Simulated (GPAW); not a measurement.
**Ni3 Cu6 Ni3 111: which magnetic order is lowest**

Aim: find out whether Ni3 Cu6 Ni3 111 carries moments, and which collinear order costs least.

Calculated with GPAW 26.7.0; PBE; plane waves with GPAW's PAW setups, scalar-relativistic.

### Step 1. Starting point

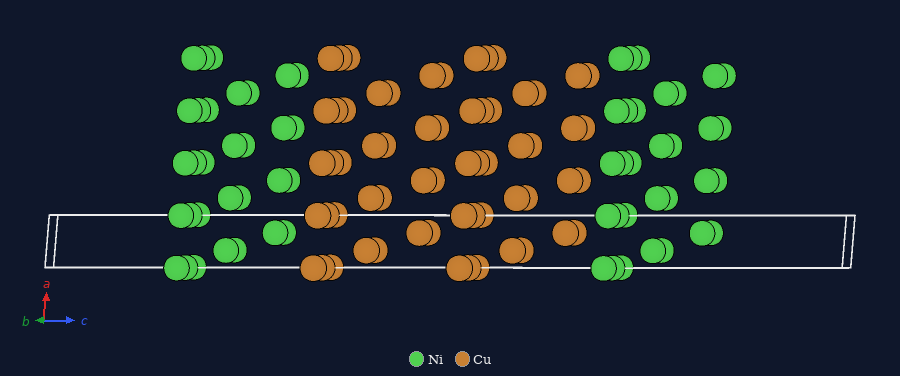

The starting structure, seen from the side, with the c axis across the page (nickel green, copper orange). 4×2×1 cells are drawn. Some periodic images of atoms are drawn too.

The cell holds 12 atoms: 6 Ni and 6 Cu. Cell: a = 2.556 Å, b = 2.556 Å, c = 34.143 Å, α = 90.0°, β = 90.0°, γ = 120.0°. ideal sites on the substrate's mesh, layer spacings from atomic volumes, unrelaxed, 12 A of vacuum. Vacuum lies along c.

### Step 2. Order 1, typed as ferro ++++++

The parallel start comes first: it fits the smallest cell, keeps the most symmetry and shows whether parallel moments form.

The input, order1.py:

```python
import json
import numpy as np
from ase import Atoms
from ase.parallel import paropen, parprint
from gpaw import GPAW

atoms = Atoms(['Ni', 'Ni', 'Ni', 'Cu', 'Cu', 'Cu', 'Cu', 'Cu', 'Cu', 'Ni', 'Ni', 'Ni'],
    cell=[[2.556191, 0.0, 0.0],
         [-1.278096, 2.213726, 0.0],
         [0.0, 0.0, 34.142866]],
    scaled_positions=[[0.0, 0.0, 0.175732],
         [0.333333, 0.666667, 0.232149],
         [0.666667, 0.333333, 0.288566],
         [0.0, 0.0, 0.347312],
         [0.333333, 0.666667, 0.408387],
         [0.666667, 0.333333, 0.469462],
         [0.0, 0.0, 0.530538],
         [0.333333, 0.666667, 0.591613],
         [0.666667, 0.333333, 0.652688],
         [0.0, 0.0, 0.711434],
         [0.333333, 0.666667, 0.767851],
         [0.666667, 0.333333, 0.824268]],
    pbc=True,
    magmoms=[0.8, 0.8, 0.8, 0.0, 0.0, 0.0, 0.0, 0.0, 0.0, 0.8, 0.8, 0.8])
atoms.calc = GPAW(mode={'name': 'pw', 'ecut': 450},
    xc='PBE',
    kpts={'size': (20, 20, 1), 'gamma': True},
    occupations={'name': 'fermi-dirac', 'width': 0.05},
    convergence={'density': 1e-05, 'energy': 1e-05},
    maxiter=200,
    mixer={'name': 'pulay', 'beta': 0.03, 'nmaxold': 8, 'weight': 100},
    symmetry={'tolerance': 1e-4},
    txt='order1.txt')
e = atoms.get_potential_energy(force_consistent=True)
res = {'free_energy': e, 'energy_sigma0': atoms.get_potential_energy(), 'fermi_energy': atoms.calc.get_fermi_level()}
res['moments'] = atoms.get_magnetic_moments().tolist()
res['total'] = atoms.get_magnetic_moment()
parprint('site moments (muB):', np.round(res['moments'], 3))
parprint(f"total moment: {res['total']:.3f} muB")
parprint(f'free energy: {e:.6f} eV')
atoms.calc.write('order1.gpw')
with paropen('results.json', 'w') as f:
    json.dump(res, f)
```

The run is started by

```sh
> OMP_NUM_THREADS=1 mpirun -n 4 gpaw python order1.py > order1.log
```

Numbers of over 12 decimals in the logs are rounded to 6 here.

The log of the run:

```text
site moments (muB): [ 0.756  0.726  0.501 -0.001 -0.003 -0.001 -0.001 -0.003 -0.001  0.501
  0.726  0.756]
total moment: 3.721 muB
free energy: -63.857969 eV

--- order1.txt ---
Input parameters:
  mode=PW(ecut=450),
  convergence={'density': 1e-05, 'energy': 1e-05},
  kpts=MonkhorstPack(size=(20, 20, 1), gamma=True),
  maxiter=200,
  mixer=Pulay(name='pulay', nmaxold=8, beta=0.03, weight=100, sigma=0.015, g_ss=None),
  occupations=Occupations(name='fermi-dirac', width=0.05),
  symmetry=Symmetry(tolerance=0.0001),
  xc=XC(name='PBE')

Diagonalizing LCAO Hamiltonian
Converting LCAO to pw mode

           Ni

        Ni

       Ni

           Cu

        Cu

       Cu

           Cu

        Cu

       Cu

           Ni

        Ni

       Ni

Atoms  # Å, Bohr magnetons
|    | symbol |         x |        y |         z |    initial magnetic moments |
|----|--------|-----------|----------|-----------|-----------------------------|
|  0 |     Ni |  0.000000 | 0.000000 |  5.999994 | ( 0.0000,  0.0000,  0.8000) |
|  1 |     Ni | -0.000002 | 1.475818 |  7.926232 | ( 0.0000,  0.0000,  0.8000) |
|  2 |     Ni |  1.278097 | 0.737908 |  9.852470 | ( 0.0000,  0.0000,  0.8000) |
|  3 |     Cu |  0.000000 | 0.000000 | 11.858227 | ( 0.0000,  0.0000,  0.0000) |
|  4 |     Cu | -0.000002 | 1.475818 | 13.943503 | ( 0.0000,  0.0000,  0.0000) |
|  5 |     Cu |  1.278097 | 0.737908 | 16.028778 | ( 0.0000,  0.0000,  0.0000) |
|  6 |     Cu |  0.000000 | 0.000000 | 18.114088 | ( 0.0000,  0.0000,  0.0000) |
|  7 |     Cu | -0.000002 | 1.475818 | 20.199363 | ( 0.0000,  0.0000,  0.0000) |
|  8 |     Cu |  1.278097 | 0.737908 | 22.284639 | ( 0.0000,  0.0000,  0.0000) |
|  9 |     Ni |  0.000000 | 0.000000 | 24.290396 | ( 0.0000,  0.0000,  0.8000) |
| 10 |     Ni | -0.000002 | 1.475818 | 26.216634 | ( 0.0000,  0.0000,  0.8000) |
| 11 |     Ni |  1.278097 | 0.737908 | 28.142872 | ( 0.0000,  0.0000,  0.8000) |

Unit cell  # Å
| periodic |         x |        y |         z |   lengths |     angles |
|----------|-----------|----------|-----------|-----------|------------|
|      yes |  2.556191 | 0.000000 |  0.000000 |  2.556191 |  90.000000 |
|      yes | -1.278096 | 2.213726 |  0.000000 |  2.556191 |  90.000000 |
|      yes |  0.000000 | 0.000000 | 34.142866 | 34.142866 | 120.000014 |

Number of symmetries: 6

BZ-sampling:
  Number of BZ points: 400
  Number of IBZ points: 44

  Monkhorst-Pack size: [20, 20, 1]
  Monkhorst-Pack shift: [0.025, 0.025, 0.0]

K-points  # in reciprocal-cell coordinates
|     |                                coordinates |     weight |
|-----|--------------------------------------------|------------|
|   0 | ( -0.00000000,  -0.00000000,   0.00000000) | 0.00250000 |
|   1 | (  0.05000000,  -0.00000000,   0.00000000) | 0.01500000 |
|   2 | (  0.10000000,  -0.05000000,   0.00000000) | 0.01500000 |
|   3 | (  0.10000000,  -0.00000000,   0.00000000) | 0.01500000 |
|   4 | (  0.15000000,  -0.05000000,   0.00000000) | 0.03000000 |
|   5 | (  0.15000000,  -0.00000000,   0.00000000) | 0.01500000 |
|   6 | (  0.20000000,  -0.10000000,   0.00000000) | 0.01500000 |
|   7 | (  0.20000000,  -0.05000000,   0.00000000) | 0.03000000 |
|   8 | (  0.20000000,  -0.00000000,   0.00000000) | 0.01500000 |
|   9 | (  0.25000000,  -0.10000000,   0.00000000) | 0.03000000 |
| ... |                                            |            |
|  43 | (  0.50000000,   0.50000000,   0.00000000) | 0.00750000 |

Plane wave coefficients: 4285
Cutoff: 450.000000 eV

Spin-components: 2 (collinear spins)
Bands:           105
Projectors:      72
Spin-degeneracy: 1
Datatype:        complex128

Parallelization:
  kpt:    4
  domain: 1
  band:   1

Density:
  Valence electrons: 162.0
  Components: 2
  Grid points: [ 14  14 168]
  Charge: 0.0  # |e|

Potential:
  Grid points: [ 14  14 168]

species:
  Ni:
    name:    Nickel
    Z:       28.0
    valence: 16
    core:    12
    charge:  0.0  # [|e|]
    compensation charges:
      type: gauss
      rc: 0.36  # [Å]
      lmax: 2
    cutoffs:
      filter: 2.14  # [Å]
      core: 1.98  # [Å]
    projectors
    | kind |    occ | energy [eV] | rcut [Å] |
    |------|--------|-------------|----------|
    |   4s |  2.000 |      -5.642 |    1.164 |
    |   3p |  6.000 |     -71.394 |    1.207 |
    |   4p |  0.000 |      -1.226 |    1.207 |
    |   3d |  8.000 |      -8.875 |    1.138 |
    |    s |        |      21.570 |    1.164 |
    |    d |        |      18.337 |    1.138 |

    Using partial waves for Ni as LCAO basis

  Cu:
    name:    Copper
    Z:       29.0
    valence: 11
    core:    18
    charge:  0.0  # [|e|]
    compensation charges:
      type: gauss
      rc: 0.33  # [Å]
      lmax: 2
    cutoffs:
      filter: 2.06  # [Å]
      core: 2.43  # [Å]
    projectors
    | kind |    occ | energy [eV] | rcut [Å] |
    |------|--------|-------------|----------|
    |   4s |  1.000 |      -4.609 |    1.164 |
    |   4p |  0.000 |      -0.698 |    1.164 |
    |   3d | 10.000 |      -5.039 |    1.058 |
    |    s |        |      22.603 |    1.164 |
    |    p |        |      26.513 |    1.164 |
    |    d |        |      22.172 |    1.058 |

    Using partial waves for Cu as LCAO basis

Reference energy: -518336.701730  # eV

eigensolver:
  PPCG
  Converge bands: occupied
  niter=2

density mixing:
  Pulay-Mixer
  Linear mixing parameters: 0.03
  Old densities: 8
  Fourier metric: weight=100, sigma=0.015

occupation numbers:
  Fermi-Dirac:
    width: 0.0500  # eV

poisson solver:
  ecut: 3600.000000  # eV

xc functional:
  name: PBE with 2 nearest neighbor stencil

convergence criteria:
- Maximum integral of absolute [dens]ity change: 1e-05 electrons / valence electron
- Maximum [total energy] change in last 3 cyles: 1e-05 eV / valence electron
- Maximum integral of absolute [eigenst]ate change: 4e-08 eV^2 / valence electron
maximum number of iterations: 200

SCF iterations
|iter     |      energy | eigst |  dens |  magmom |
|---------|-------------|-------|-------|---------|
|iter:   1|       0s |  -96.049200 | +0.57 |       |  +4.8043|
|iter:   2|      21s | -318.178158 | +1.42 | -0.73 |  +4.6704|
|iter:   3|      43s |  -74.990633 | +0.60 | -0.51 |  +4.6542|
|iter:   4|      64s |  -67.615533 | -0.62 | -1.00 |  +4.6674|
|iter:   5|      85s |  -71.603827 | -1.41 | -1.18 |  +4.6366|
|iter:   6|     107s |  -68.077661 | -1.73 | -1.01 |  +4.6108|
|iter:   7|     128s |  -65.120936 | -2.21 | -1.03 |  +4.5609|
|iter:   8|     149s |  -65.323256 | -2.14 | -1.27 |  +4.5052|
|iter:   9|     171s |  -64.721850 | -2.47 | -1.26 |  +4.4598|
|iter:  10|     192s |  -63.941631 | -2.13 | -1.37 |  +4.3480|
[... 47 iterations left out ...]
|iter:  58|    1171s |  -63.810408c| -7.97c| -4.61 |  +3.7216|
|iter:  59|    1181s |  -63.810410c| -7.69c| -4.68 |  +3.7216|
|iter:  60|    1191s |  -63.810410c| -8.06c| -4.71 |  +3.7215|
|iter:  61|    1201s |  -63.810410c| -8.23c| -4.74 |  +3.7215|
|iter:  62|    1211s |  -63.810410c| -8.12c| -4.75 |  +3.7214|
|iter:  63|    1222s |  -63.810409c| -8.22c| -4.78 |  +3.7213|
|iter:  64|    1232s |  -63.810407c| -7.61c| -4.83 |  +3.7210|
|iter:  65|    1242s |  -63.810408c| -7.89c| -4.98 |  +3.7209|
|iter:  66|    1252s |  -63.810407c| -7.85c| -4.97 |  +3.7209|
|iter:  67|    1262s |  -63.810407c| -8.13c| -5.08c|  +3.7208|

Converged in 67 steps
Energy contributions relative to reference atoms: (reference = -518336.701730)

Energy contributions:
  Kinetic:         -39.504737
  Coulomb:          33.544066
  Zero:              1.498263
  External:          0.000000
  Xc:              -59.300436
  Entropy:          -0.095124
  Spinorbit:         0.000000
  ----------------------------
  Free energy:     -63.857969
  Extrapolated:    -63.810407

dipole moment: (-10.752456, -18.706573, -0.000017)  # |e|*Ang

Total magnetic moment: (0.000000, 0.000000, 3.720773)

Local magnetic moments
|        x |        y |         z |
|----------|----------|-----------|
| 0.000000 | 0.000000 |  0.756210 |  # Ni   0
| 0.000000 | 0.000000 |  0.726160 |  # Ni   1
| 0.000000 | 0.000000 |  0.501398 |  # Ni   2
| 0.000000 | 0.000000 | -0.001375 |  # Cu   3
| 0.000000 | 0.000000 | -0.003301 |  # Cu   4
| 0.000000 | 0.000000 | -0.000604 |  # Cu   5
| 0.000000 | 0.000000 | -0.000605 |  # Cu   6
| 0.000000 | 0.000000 | -0.003301 |  # Cu   7
| 0.000000 | 0.000000 | -0.001368 |  # Cu   8
| 0.000000 | 0.000000 |  0.501407 |  # Ni   9
| 0.000000 | 0.000000 |  0.726160 |  # Ni  10
| 0.000000 | 0.000000 |  0.756209 |  # Ni  11

Fermi level: 4.403
Eigenvalues  # (at kpt = [-0.000, -0.000, 0.000])
| band index |      eig [eV] | occ [0-1] |      eig [eV] | occ [0-1] |
|------------|---------------|-----------|---------------|-----------|
|          0 |       -59.870 |     1.000 |       -58.954 |     1.000 |
|        ... |               |           |               |           |
|         79 |         3.134 |     1.000 |         3.741 |     1.000 |
|         80 |         3.190 |     1.000 |         3.741 |     1.000 |
|         81 |         3.384 |     1.000 |         4.010 |     1.000 |
|         82 |         3.384 |     1.000 |         4.010 |     1.000 |
|         83 |         3.385 |     1.000 |         4.010 |     1.000 |
|         84 |         3.385 |     1.000 |         4.010 |     1.000 |
|         85 |         3.772 |     1.000 |         4.570 |     0.034 |
|         86 |         3.773 |     1.000 |         4.571 |     0.034 |
|         87 |         3.773 |     1.000 |         4.571 |     0.033 |
|         88 |         3.773 |     1.000 |         4.571 |     0.033 |
|         89 |         4.556 |     0.044 |         4.572 |     0.033 |
|         90 |         4.615 |     0.014 |         4.617 |     0.014 |
|         91 |         8.989 |     0.000 |         8.975 |     0.000 |
|         92 |         9.051 |     0.000 |         9.086 |     0.000 |
|         93 |         9.701 |     0.000 |         9.699 |     0.000 |
|         94 |        10.778 |     0.000 |        10.866 |     0.000 |
|        ... |               |           |               |           |
|        104 |        22.541 |     0.000 |        22.578 |     0.000 |

No gap
No difference between direct/indirect transitions
```

Run time: 22 min. Hardware: 4 MPI ranks of Arm Neoverse V1, shared host; peak memory 1.7 GiB.

Spin moment in the augmentation sphere by atom:

```
atom  spin moment in the augmentation sphere (μB)
 Ni1                                        0.756
 Ni2                                        0.726
 Ni3                                        0.501
 Cu4                                       -0.001
 Cu5                                       -0.003
 Cu6                                       -0.001
 Cu7                                       -0.001
 Cu8                                       -0.003
 Cu9                                       -0.001
Ni10                                        0.501
Ni11                                        0.726
Ni12                                        0.756
```

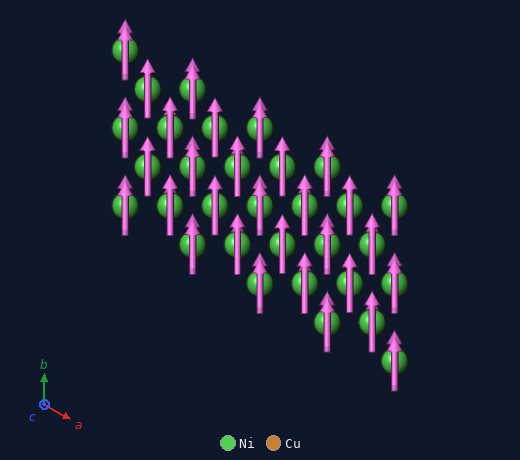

Spin moment in the augmentation sphere as arrows, the longest 0.756 μB. Up and down stand for the sign. Arrows give size and sign along the axis of quantisation, drawn up and down the page. 4×2×1 cells are drawn. Some periodic images of atoms are drawn too.

Read from the output:

```
magnetization : 3.721 μB
final state   : ferromagnetic
```

After 67 cycles the largest moment stands at 0.756 μB.

[end of part 1 of 2]

[Logs and program files are shortened in this print: banners, set-up blocks, solver, clock and traceback lines can be left out without a mark of their own.]

[Logs are printed without paths, hosts, clocks, repeated set-up lines and the standing remarks that a program may print on its own settings, such as how far it seeks lower states.]

[Hosts, paths, dates, database ids (printed as entryN), source tags and the programs' standing remarks are cut or masked in the printed files.]

[Where a cell is said to come from a database of computed structures, the database is the Materials Project.]
